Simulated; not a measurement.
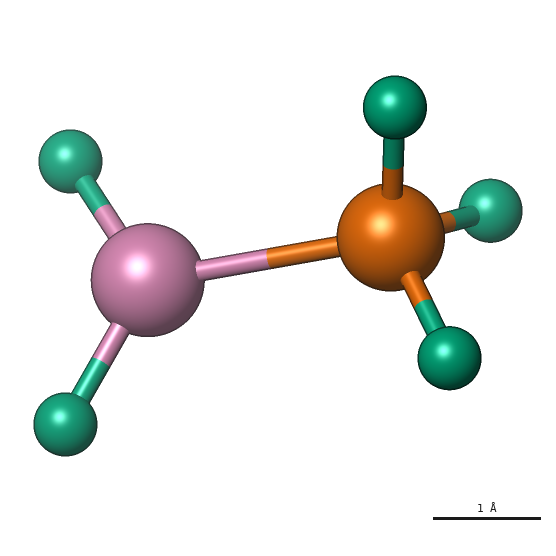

Ball-and-stick drawing of a structure. Colours: aluminium pink, silicon orange, hydrogen teal.

The computed structure is the end point of a PBE0-D4/def2-TZVP optimisation.

What does the picture show?

Formula AlH5Si. SMILES: `[AlH2][SiH3]`. Among its groups: Si–H bond. The point group is Cs. Coordination: 1 Al trigonal planar; 1 Si tetrahedral.

The parts below concern this one geometry. Atoms keep their numbers from picture to picture.

### Geometry

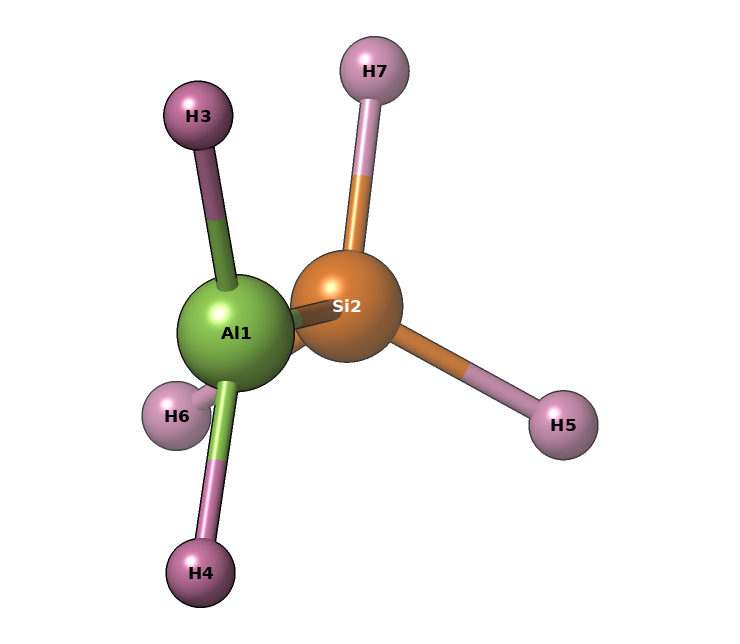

Si2 lies behind Al1. The molecule seen a little off the Al1–Si2 bond, Al1 in front. Distant atoms are faded towards the background colour.

Question: What is the torsion angle H3–Al1–Si2–H5? The sign is positive where the front bond must turn clockwise to cover the back bond.

Answer: 121°, anticlinal.

### Vibrations

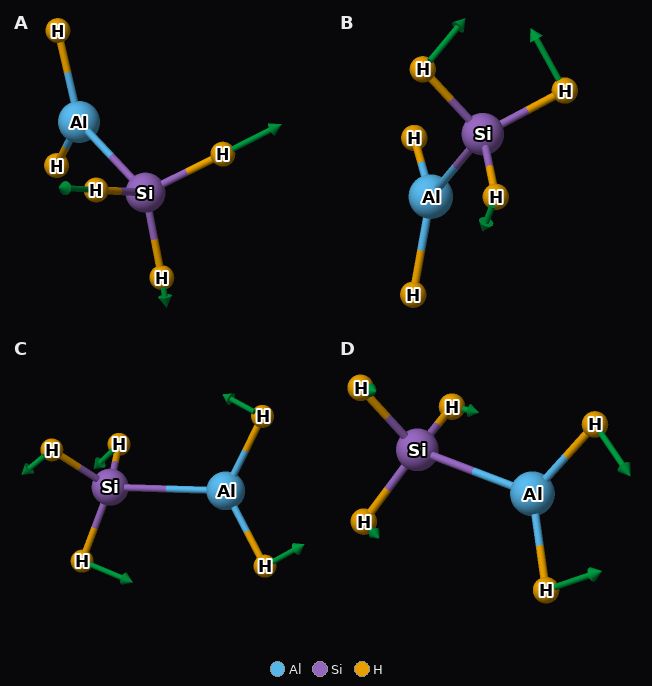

4 normal modes of one molecule or complex, as arrows. Harmonic vibrations computed with RKS PBE0-D4/def2-TZVP at a stationary point of the same level.

Question: Match the panels to the wavenumbers 536 cm⁻¹, 766 cm⁻¹, 933 cm⁻¹, 2191 cm⁻¹.

Answer: A: 2191 cm⁻¹, in-phase stretching of 2 Si–H bonds
B: 933 cm⁻¹, H–Si–H bending
C: 536 cm⁻¹, angle bending
D: 766 cm⁻¹, angle bending

### Charges

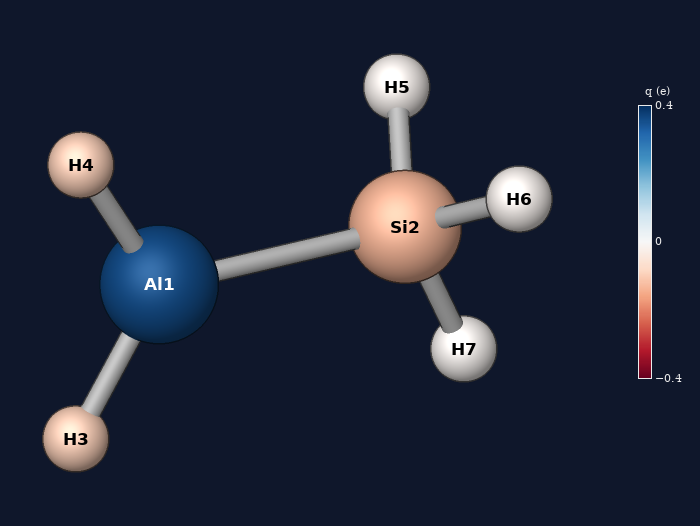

Atoms are coloured by their Mulliken charges. Level of theory: RKS PBE0-D4/def2-TZVP.

Give the Mulliken charges atom by atom.

```tsv
atom	value (e)
Al1	0.36
Si2	−0.13
H3	−0.09
H4	−0.09
H5	−0.01
H6	−0.01
H7	−0.01
```

### Levels of theory compared

Program: an electronic-structure code.

At this fixed geometry, give HOMO energy (eV), vertical IP (eV), dipole (D) at these levels: B3LYP-D4/def2-TZVPP; PBE-D4/def2-TZVPP; r2SCAN-D4/def2-TZVPP; ωB97M-V/def2-TZVPP.

```json
{"level": "B3LYP-D4/def2-TZVPP", "HOMO energy (eV)": "−7.42", "vertical IP (eV)": "9.75", "dipole (D)": "0.25"}
{"level": "PBE-D4/def2-TZVPP", "HOMO energy (eV)": "−6.55", "vertical IP (eV)": "9.54", "dipole (D)": "0.20"}
{"level": "r2SCAN-D4/def2-TZVPP", "HOMO energy (eV)": "−6.79", "vertical IP (eV)": "9.62", "dipole (D)": "0.20"}
{"level": "ωB97M-V/def2-TZVPP", "HOMO energy (eV)": "−9.61", "vertical IP (eV)": "9.83", "dipole (D)": "0.29"}
```

Mulliken values depend strongly on the basis set and can even reverse the polarity of a bond.

Cost: 10 timed runs behind this (inputs of 7 atoms) needed 1.7 to 44 s of wall time each (median 5.5 s), on 2 threads (processor not recorded). Of these: PBE-D4/def2-TZVPP single point, 1.7 s; B3LYP-D4/def2-TZVPP single point, 2.9 s; B3LYP-D4/def2-TZVPP, 5.5 s; PBE0-D4/def2-TZVP relaxation, 5.5 s; r2SCAN-D4/def2-TZVPP, 7.5 s; PBE0-D4/def2-TZVP vibrational analysis, 44 s. Launch command: `dft run in.yaml --threads 2 --pin off --events-out ev --progress --plain --max-ram 32768MiB --backend cpu`. This isn't a like-for-like benchmark. The program was a development build.
